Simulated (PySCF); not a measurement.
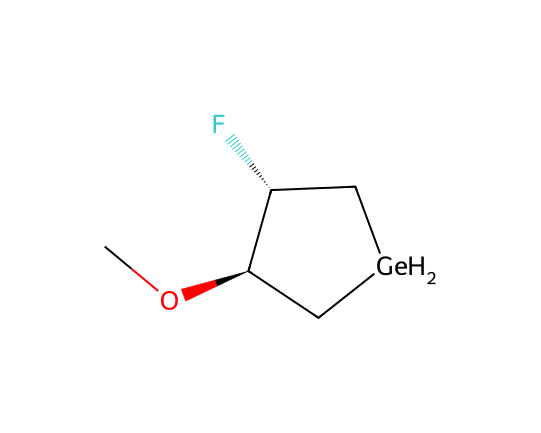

Skeletal drawing of a molecule.

> Write the SMILES.

CO[C@@H]1[CH2][GeH2][CH2][C@H]1F

> Give the formula, hydrogens included.

C5H11FGeO.

> An optimisation with GFN2-xTB gave a structure of which point group?

C1.

The parts below concern this one geometry. Atoms keep their numbers from picture to picture. The geometry was computed by an optimisation with GFN2-xTB. No frequency run is at hand to confirm it as a minimum.

### Electronic properties

No frequency run is at hand to confirm it as a minimum. Properties computed with PBE0/pcSseg-1, gas phase (PySCF 2.14.0).

What does the calculation give?

- dipole moment: 2.19 D
- HOMO energy (Kohn–Sham orbital): −7.67 eV
- LUMO energy (Kohn–Sham orbital): 1.14 eV
- HOMO–LUMO gap: 8.81 eV

### NMR shielding

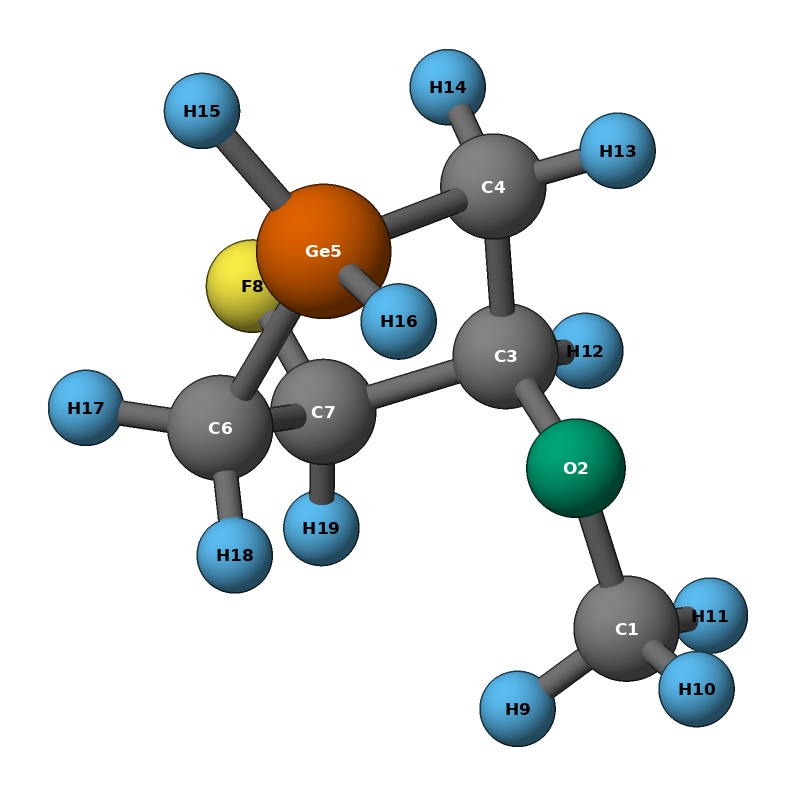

No frequency run is at hand to confirm it as a minimum. Properties computed with GIAO PBE0/pcSseg-1 NMR shielding, non-relativistic, gas phase (PySCF 2.14.0). Principal shieldings σ11 ≤ σ22 ≤ σ33, span Ω = σ33 − σ11, skew κ = 3(σiso − σ22)/Ω.

Give the shielding tensors of the O atoms.

```json
{"atom": "O2", "σ11": "265.8", "σ22": "278.8", "σ33": "327.4", "σiso": "290.7", "Ω": "61.6", "κ": "0.58"}
```

Shieldings and span in ppm.

### Bond orders

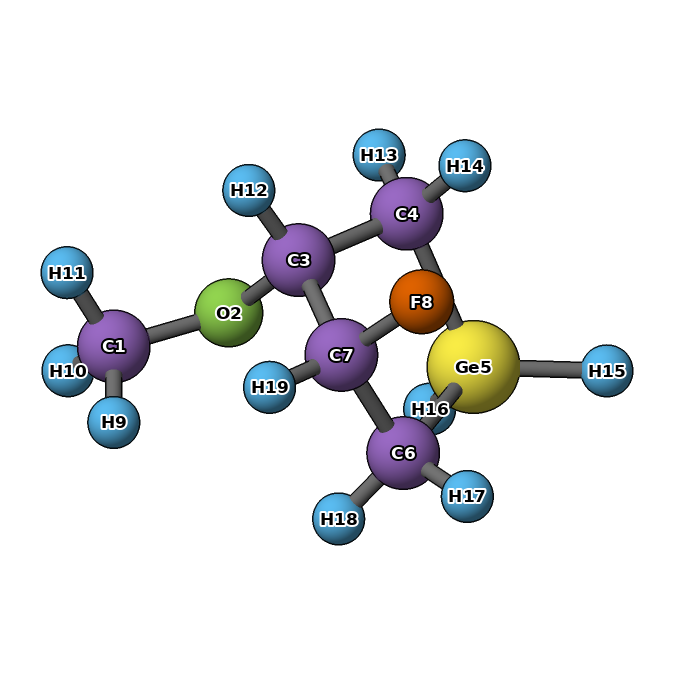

The thickness of each stick grows with its Mayer bond order. No frequency run is at hand to confirm it as a minimum. Computed with PBE0/pcSseg-1 (PySCF 2.14.0).

List the Mayer bond orders of C1–O2, O2–C3, C3–C4, C3–C7, C4–Ge5, Ge5–C6, C6–C7, C7–F8 (bonds between heavy atoms, one of each equivalent set).

```csv
bond,Mayer order,length (Å)
C1–O2,0.93,1.405
O2–C3,0.89,1.412
C3–C4,0.99,1.520
C3–C7,0.97,1.538
C4–Ge5,0.94,1.974
Ge5–C6,0.93,1.985
C6–C7,0.98,1.520
C7–F8,0.86,1.383
```

### Quadrupole coupling

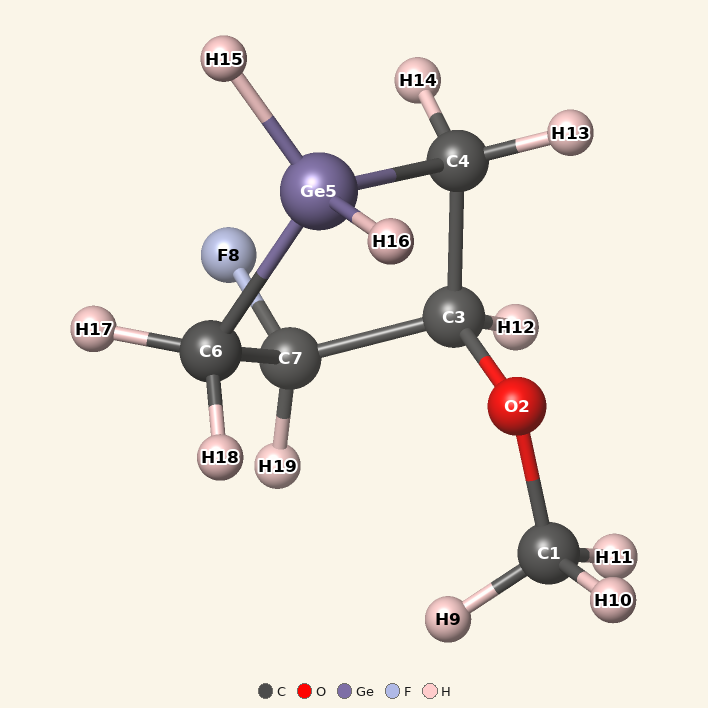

No frequency run is at hand to confirm it as a minimum. Electric field gradients from the ground-state density, PBE0/pcSseg-1 (PySCF 2.14.0), non-relativistic apart from any core potentials.

Give the largest field-gradient component, the quadrupole coupling constant and the asymmetry for 17O at O2 (Q = −25.6 mb), 73Ge at Ge5 (Q = −196 mb), 2H at H9 (Q = 2.86 mb), 2H at H10 (Q = 2.86 mb), 2H at H11 (Q = 2.86 mb), 2H at H12 (Q = 2.86 mb).

| atom | V_zz (a.u.) | e²qQ/h (MHz) | η |
| --- | --- | --- | --- |
| O2 | 1.975 | −11.88 | 0.98 |
| Ge5 | 0.598 | −27.5 | 0.32 |
| H9 | 0.293 | 0.197 | 0.08 |
| H10 | 0.305 | 0.205 | 0.06 |
| H11 | 0.291 | 0.196 | 0.08 |
| H12 | 0.282 | 0.190 | 0.06 |

The geometry is semi-empirical. Around Ge such bond lengths and angles can be off by a tenth of an ångström or more and by several degrees, and values that hang on the shape move with them.

The PBE0/pcSseg-1 NMR shielding run behind this (19 atoms in its input) needed 42 s of wall time on one thread (processor not recorded).
